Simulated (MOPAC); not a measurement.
**CH4BFO: frequency calculation (part 1 of 2)**

The run: frequency calculation of CH4BFO, SMILES OCBF. Method and program: PM3, closed shell (MOPAC 23.2.5).

The geometry was optimised with PM3.

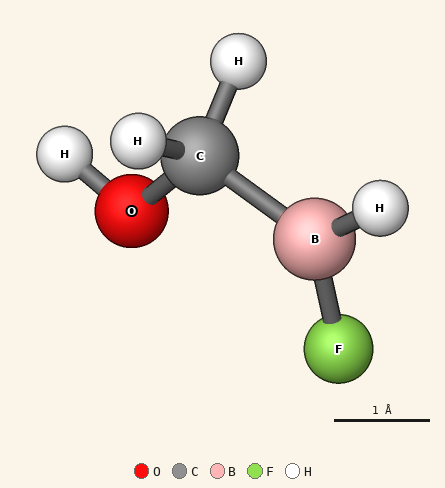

Fig. 1: The structure (ball-and-stick view, seen at a tilt). Bond lengths as drawn: B–C 1.56 Å, B–F 1.33 Å, B–H 1.15 Å, C–H 1.11 Å, C–O 1.41 Å and H–O 0.95 Å.

Input file (mol.mop)
```
PM3 THERMO(298,398,100) FORCE AUX(PRECISION=9) THREADS=1
CH4BFO charge 0

O     -1.237364 +1     0.739661 +1    -0.177768 +1
C      0.125858 +1     0.431679 +1    -0.023795 +1
B      0.382552 +1    -1.105375 +1     0.074305 +1
F     -0.629265 +1    -1.959124 +1     0.011265 +1
H     -1.294519 +1     1.685381 +1    -0.228932 +1
H      0.545658 +1     0.890738 +1     0.896291 +1
H      0.727561 +1     0.808128 +1    -0.878038 +1
H      1.439783 +1    -1.534018 +1     0.202090 +1
```

Hardware: 1 thread of Arm Neoverse V1, 24 GiB of memory available, shared host.

Command:
```bash
mopac mol.mop
```

Output
```
MOPAC v23.2.5
PM3 CALCULATION RESULTS

 *  PM3        - The PM3 Hamiltonian to be used
 *  FORCE      - FORCE CALCULATION SPECIFIED
 *  THREADS=1  - MULTI-THREADING NOT USED
 *  AUX        - OUTPUT AUXILIARY INFORMATION
 *  THERMO     - THERMODYNAMIC QUANTITIES TO BE CALCULATED
PM3 THERMO(298,398,100) FORCE AUX(PRECISION=9) THREADS=1
 CH4BFO charge 0

   ATOM   CHEMICAL          X               Y               Z
  NUMBER   SYMBOL      (ANGSTROMS)     (ANGSTROMS)     (ANGSTROMS)

     1       O         -1.23736400  *   0.73966100  *  -0.17776800  *
     2       C          0.12585800  *   0.43167900  *  -0.02379500  *
     3       B          0.38255200  *  -1.10537500  *   0.07430500  *
     4       F         -0.62926500  *  -1.95912400  *   0.01126500  *
     5       H         -1.29451900  *   1.68538100  *  -0.22893200  *
     6       H          0.54565800  *   0.89073800  *   0.89629100  *
     7       H          0.72756100  *   0.80812800  *  -0.87803800  *
     8       H          1.43978300  *  -1.53401800  *   0.20209000  *

          CARTESIAN COORDINATES

    NO.       ATOM           X           Y           Z

     1         O         -1.2374      0.7397     -0.1778
     2         C          0.1259      0.4317     -0.0238
     3         B          0.3826     -1.1054      0.0743
     4         F         -0.6293     -1.9591      0.0113
     5         H         -1.2945      1.6854     -0.2289
     6         H          0.5457      0.8907      0.8963
     7         H          0.7276      0.8081     -0.8780
     8         H          1.4398     -1.5340      0.2021

           Empirical Formula: C H4 O B F  =     8 atoms

      MOLECULAR POINT GROUP   :   Cs

      RHF CALCULATION, NO. OF DOUBLY OCCUPIED LEVELS = 12

          HEAT OF FORMATION =    -125.230615 KCALS/MOLE

          CARTESIAN COORDINATE DERIVATIVES

   NUMBER  ATOM         X            Y            Z

     1       O     -0.000672     0.001475    -0.003270
     2       C      0.000632    -0.001213    -0.000929
     3       B      0.000069     0.000240     0.003845
     4       F      0.000984     0.001061    -0.002995
     5       H      0.000959    -0.000562     0.003584
     6       H     -0.001570     0.001010    -0.000457
     7       H      0.001393    -0.002414    -0.000718
     8       H     -0.001795     0.000403     0.000940

 DIPOLE           X         Y         Z       TOTAL
 POINT-CHG.     1.127    -1.536     0.001     1.905
 HYBRID        -0.063    -0.618     0.000     0.621
 SUM            1.064    -2.154     0.002     2.402

          GRADIENT NORM =   0.00850

          MOLECULAR WEIGHT =   61.85

          ROTATIONAL CONSTANTS IN CM(-1)

          A =    0.58968807   B =    0.18176768   C =    0.14272007

           PRINCIPAL MOMENTS OF INERTIA IN UNITS OF 10**(-40)*GRAM-CM**2

          A =       47.4704   B =      154.0029   C =      196.1375

          ORIENTATION OF MOLECULE IN FORCE CALCULATION

    NO.       ATOM         X         Y         Z

     1          O      -1.0979   -1.0146    0.0002
     2          C       0.3082   -1.0146    0.0002
     3          B       0.9045    0.4285    0.0002
     4          F       0.1036    1.4845   -0.0005
     5          H      -1.3660   -1.9247    0.0013
     6          H       0.7154   -1.5346   -0.8927
     7          H       0.7155   -1.5349    0.8928
     8          H       2.0374    0.6136    0.0007

    FIRST DERIVATIVES WILL BE USED IN THE CALCULATION OF SECOND DERIVATIVES

          ESTIMATED TIME TO COMPLETE CALCULATION =        0.00 SECONDS

    FOR POINT-GROUP Cs   THERE ARE   2 UNIQUE SYMMETRY FUNCTIONS.

 STEP:   1 TIME =     0.00 SECS, INTEGRAL =      0.00 TIME LEFT: 172800.00
 STEP:   2 TIME =     0.00 SECS, INTEGRAL =      0.00 TIME LEFT: 172800.00
 STEP:   3 TIME =     0.00 SECS, INTEGRAL =      0.00 TIME LEFT: 172800.00
 STEP:   4 TIME =     0.01 SECS, INTEGRAL =      0.01 TIME LEFT: 172799.99
 STEP:   5 TIME =     0.00 SECS, INTEGRAL =      0.01 TIME LEFT: 172799.99
 STEP:   6 TIME =     0.00 SECS, INTEGRAL =      0.01 TIME LEFT: 172799.99
 STEP:   7 TIME =     0.01 SECS, INTEGRAL =      0.02 TIME LEFT: 172799.98
 STEP:   8 TIME =     0.00 SECS, INTEGRAL =      0.02 TIME LEFT: 172799.98
 STEP:   9 TIME =     0.00 SECS, INTEGRAL =      0.02 TIME LEFT: 172799.98
 STEP:  10 TIME =     0.01 SECS, INTEGRAL =      0.02 TIME LEFT: 172799.98
 STEP:  11 TIME =     0.00 SECS, INTEGRAL =      0.02 TIME LEFT: 172799.98
 STEP:  12 TIME =     0.00 SECS, INTEGRAL =      0.02 TIME LEFT: 172799.98
 STEP:  13 TIME =     0.00 SECS, INTEGRAL =      0.02 TIME LEFT: 172799.98
 STEP:  14 TIME =     0.01 SECS, INTEGRAL =      0.03 TIME LEFT: 172799.97
 STEP:  15 TIME =     0.00 SECS, INTEGRAL =      0.03 TIME LEFT: 172799.97
 STEP:  16 TIME =     0.00 SECS, INTEGRAL =      0.03 TIME LEFT: 172799.97
 STEP:  17 TIME =     0.01 SECS, INTEGRAL =      0.04 TIME LEFT: 172799.96
 STEP:  18 TIME =     0.00 SECS, INTEGRAL =      0.04 TIME LEFT: 172799.96
 STEP:  19                       INTEGRAL =      0.04 TIME LEFT: 172799.96
 STEP:  20                       INTEGRAL =      0.04 TIME LEFT: 172799.96
 STEP:  21                       INTEGRAL =      0.04 TIME LEFT: 172799.96
 STEP:  22 TIME =     0.00 SECS, INTEGRAL =      0.04 TIME LEFT: 172799.96
 STEP:  23 TIME =     0.00 SECS, INTEGRAL =      0.04 TIME LEFT: 172799.96
 STEP:  24 TIME =     0.01 SECS, INTEGRAL =      0.05 TIME LEFT: 172799.95

(To convert to Hartree/Bohr^2, multiply by (10^(-21) x N x a0^2)/(4.184 x 627.51) =  0.0642)

           FORCE MATRIX IN MILLIDYNES/ANGSTROM

                  O  1       C  2       B  3       F  4       H  5       H  6
 ------------------------------------------------------------------------------
     O    1  11.727767
     C    2   5.544711  13.226719
     B    3   0.564816   2.682810  12.232063
     F    4   0.066195   0.962465   8.401865   9.269747
     H    5   8.283057   0.852979   0.094668   0.020899   8.533695
     H    6   0.429955   4.277959   0.309256   0.072249   0.045229   4.780673
     H    7   0.430453   4.278324   0.309321   0.072312   0.044264   0.543667
     H    8   0.061143   0.442900   3.337924   0.406379   0.014926   0.017157

                  H  7       H  8
 ------------------------------
     H    7   4.780673
     H    8   0.017128   3.665495

          HEAT OF FORMATION =    -125.230615 KCALS/MOLE

          ZERO POINT ENERGY      34.858 KCAL/MOL

           NORMAL COORDINATE ANALYSIS (Total motion = 1 Angstrom)

   Root No.       1         2         3         4         5         6         7         8

                 1 A"      1 A'      2 A"      2 A'      3 A"      3 A'      4 A"      4 A'

                 132.1     228.6     229.4     573.0     582.3     844.3     929.3     993.2

           1   -0.0000    0.0585   -0.0000   -0.0606   -0.0000   -0.0289    0.0000   -0.0245
           2    0.0000    0.1903   -0.0000   -0.0331    0.0000   -0.0160   -0.0000    0.0032
           3    0.0461   -0.0001   -0.0429   -0.0000    0.0206   -0.0000   -0.0062    0.0000
           4    0.0000    0.0613   -0.0000   -0.0372    0.0000    0.0021   -0.0000    0.0108
           5   -0.0000   -0.0340   -0.0000    0.1249   -0.0000   -0.0795    0.0000    0.0065
           6   -0.0482    0.0000   -0.0166   -0.0000   -0.0753    0.0000    0.0609   -0.0000
           7   -0.0000    0.0391   -0.0000    0.1331    0.0000    0.0881    0.0000   -0.0441
           8    0.0000   -0.0266    0.0000    0.0367   -0.0000    0.0818   -0.0000   -0.0457
           9    0.0791    0.0000    0.0246    0.0000   -0.0029   -0.0000   -0.1367   -0.0000
          10    0.0000   -0.1051    0.0000   -0.0111    0.0000   -0.0134   -0.0000    0.0410
          11   -0.0000   -0.1324    0.0000   -0.0862    0.0000    0.0239    0.0000   -0.0209
          12   -0.0454    0.0000   -0.0006    0.0000    0.0052    0.0000    0.0221    0.0000
          13    0.0000   -0.1035   -0.0001    0.1090   -0.0000   -0.0936    0.0000    0.0043
          14   -0.0000    0.2389    0.0002   -0.0838    0.0000    0.0039   -0.0000   -0.0046
          15   -0.0803    0.0001    0.6765    0.0000    0.0292   -0.0000   -0.0116    0.0000
          16   -0.0513   -0.0046   -0.0329   -0.0230    0.0008   -0.1101   -0.0138    0.0671
          17    0.1477   -0.0816    0.0467    0.1490   -0.2815   -0.1763    0.1322    0.0590
          18   -0.1608    0.0010   -0.0610   -0.0074    0.1033    0.0131   -0.0283   -0.0065
          19    0.0513   -0.0046    0.0329   -0.0230   -0.0008   -0.1101    0.0138    0.0672
          20   -0.1478   -0.0817   -0.0467    0.1490    0.2816   -0.1763   -0.1322    0.0590
          21   -0.1607   -0.0010   -0.0610    0.0073    0.1031   -0.0130   -0.0282    0.0065
          22   -0.0000    0.0164   -0.0000    0.1245   -0.0000    0.0562   -0.0001   -0.1788
          23    0.0001    0.0891    0.0000    0.0553    0.0001    0.2225    0.0001    0.6433
          24    0.2523   -0.0000    0.0717    0.0000    0.2670   -0.0000    0.4906   -0.0002

   Root No.       9        10        11        12        13        14        15        16

                 5 A"      5 A'      6 A'      7 A'      8 A'      9 A'     10 A'      6 A"

                1026.2    1099.3    1232.6    1334.6    1383.2    1500.7    2569.0    2884.1

           1    0.0000   -0.0546    0.0616   -0.0437    0.0183   -0.0053    0.0007   -0.0000
           2   -0.0000    0.0025   -0.0131    0.0170    0.0317    0.0170    0.0002    0.0000
           3   -0.0271    0.0000    0.0000   -0.0000   -0.0000   -0.0000   -0.0000    0.0002
           4   -0.0000    0.0302   -0.0691    0.0692   -0.0967   -0.0148   -0.0030    0.0000
           5    0.0000   -0.0419   -0.0403   -0.0474   -0.0566   -0.0536   -0.0018   -0.0000
           6    0.0436    0.0000    0.0000    0.0000    0.0000   -0.0000    0.0000   -0.0614
           7   -0.0000    0.0187    0.0168    0.0003    0.0318   -0.1598   -0.0840    0.0000
           8    0.0000    0.0139    0.0149   -0.0104   -0.0085    0.2845   -0.0077   -0.0000
           9    0.0124   -0.0000   -0.0000    0.0000    0.0000   -0.0001   -0.0000   -0.0007
          10    0.0000   -0.0063    0.0004   -0.0053   -0.0117    0.0990    0.0028    0.0000
          11   -0.0000    0.0054   -0.0030    0.0102    0.0151   -0.1327   -0.0039   -0.0000
          12   -0.0021    0.0000    0.0000   -0.0000   -0.0000    0.0001   -0.0000   -0.0002
          13    0.0000   -0.1733   -0.2207    0.2359    0.4153    0.1807    0.0013   -0.0000
          14   -0.0000    0.0424    0.0722   -0.0696   -0.0982   -0.0435   -0.0003    0.0000
          15   -0.0547   -0.0000   -0.0001    0.0000    0.0001    0.0000   -0.0000    0.0020
          16   -0.4092    0.2805   -0.0632   -0.1400    0.1537    0.0292   -0.0027   -0.1609
          17   -0.1139    0.1159    0.2315    0.1586    0.0172    0.0004    0.0018    0.2325
          18   -0.0627    0.0113   -0.1339   -0.1879    0.0509   -0.0004    0.0058    0.3710
          19    0.4092    0.2805   -0.0632   -0.1401    0.1537    0.0293   -0.0027    0.1608
          20    0.1139    0.1159    0.2316    0.1587    0.0172    0.0004    0.0018   -0.2322
          21   -0.0627   -0.0113    0.1338    0.1878   -0.0509    0.0004   -0.0057    0.3712
          22    0.0000    0.0367    0.0049    0.0099    0.0195   -0.1293    0.8755    0.0000
          23   -0.0000   -0.0669    0.0495   -0.0339    0.0427   -0.1398    0.1716   -0.0000
          24   -0.0014   -0.0000   -0.0000    0.0000    0.0000   -0.0000    0.0001   -0.0026

   Root No.      17        18

                11 A'     12 A'

                2950.4    3891.4

           1    0.0007   -0.0162
           2   -0.0008   -0.0553
           3    0.0000    0.0000
           4   -0.0252   -0.0018
           5    0.0338   -0.0014
           6   -0.0000   -0.0000
           7   -0.0007    0.0000
           8    0.0025    0.0001
           9   -0.0000    0.0000
          10    0.0003    0.0000
          11   -0.0007    0.0001
          12    0.0000    0.0000
          13   -0.0060    0.2817
          14    0.0050    0.8889
          15   -0.0000   -0.0002
          16    0.1458   -0.0020
          17   -0.2057    0.0013
          18   -0.3962    0.0028
          19    0.1458   -0.0020
          20   -0.2055    0.0013
          21    0.3963   -0.0028
          22    0.0056    0.0001
          23    0.0030   -0.0001
          24   -0.0000    0.0000

           MASS-WEIGHTED COORDINATE ANALYSIS (NORMAL COORDINATES)

   Root No.       1         2         3         4         5         6         7         8

                 1 A"      1 A'      2 A"      2 A'      3 A"      3 A'      4 A"      4 A'

                 132.1     228.6     229.4     573.0     582.3     844.3     929.3     993.2

           1   -0.0000    0.2012   -0.0000   -0.2869   -0.0000   -0.1800    0.0000   -0.1308
           2    0.0001    0.6551   -0.0002   -0.1568    0.0000   -0.0998   -0.0000    0.0168
           3    0.3159   -0.0002   -0.2380   -0.0001    0.1436   -0.0001   -0.0340    0.0000
           4    0.0000    0.1827   -0.0000   -0.1528    0.0001    0.0111   -0.0000    0.0498
           5   -0.0001   -0.1014   -0.0000    0.5124   -0.0001   -0.4286    0.0001    0.0299
           6   -0.2862    0.0000   -0.0796   -0.0001   -0.4547    0.0001    0.2883   -0.0000
           7   -0.0001    0.1107   -0.0000    0.5181    0.0000    0.4506    0.0001   -0.1934
           8    0.0001   -0.0754    0.0000    0.1428   -0.0000    0.4182   -0.0002   -0.2005
           9    0.4453    0.0001    0.1120    0.0001   -0.0164   -0.0000   -0.6135   -0.0000
          10    0.0000   -0.3943    0.0001   -0.0574    0.0000   -0.0909   -0.0000    0.2388
          11   -0.0001   -0.4965    0.0001   -0.4449    0.0000    0.1623    0.0000   -0.1216
          12   -0.3390    0.0001   -0.0036    0.0001    0.0397    0.0000    0.1314    0.0001
          13    0.0000   -0.0894   -0.0001    0.1295   -0.0000   -0.1462    0.0000    0.0057
          14   -0.0000    0.2064    0.0002   -0.0996    0.0000    0.0061   -0.0000   -0.0061
          15   -0.1382    0.0001    0.9420    0.0000    0.0511   -0.0000   -0.0160    0.0000
          16   -0.0882   -0.0040   -0.0458   -0.0273    0.0014   -0.1718   -0.0190    0.0900
          17    0.2541   -0.0705    0.0651    0.1770   -0.4924   -0.2752    0.1813    0.0791
          18   -0.2766    0.0008   -0.0850   -0.0088    0.1806    0.0204   -0.0388   -0.0087
          19    0.0882   -0.0040    0.0459   -0.0273   -0.0014   -0.1718    0.0190    0.0900
          20   -0.2542   -0.0706   -0.0651    0.1770    0.4925   -0.2753   -0.1813    0.0791
          21   -0.2764   -0.0009   -0.0849    0.0087    0.1803   -0.0203   -0.0387    0.0087
          22   -0.0001    0.0141   -0.0000    0.1479   -0.0001    0.0878   -0.0001   -0.2397
          23    0.0001    0.0769    0.0000    0.0657    0.0001    0.3475    0.0002    0.8622
          24    0.4340   -0.0000    0.0999    0.0000    0.4670   -0.0001    0.6726   -0.0003

   Root No.       9        10        11        12        13        14        15        16

                 5 A"      5 A'      6 A'      7 A'      8 A'      9 A'     10 A'      6 A"

                1026.2    1099.3    1232.6    1334.6    1383.2    1500.7    2569.0    2884.1
```

Time and hardware: the MOPAC run behind this (8 atoms in its input) needed 0.08 s on one thread of Arm Neoverse V1. The machine was shared, so the time is rough.
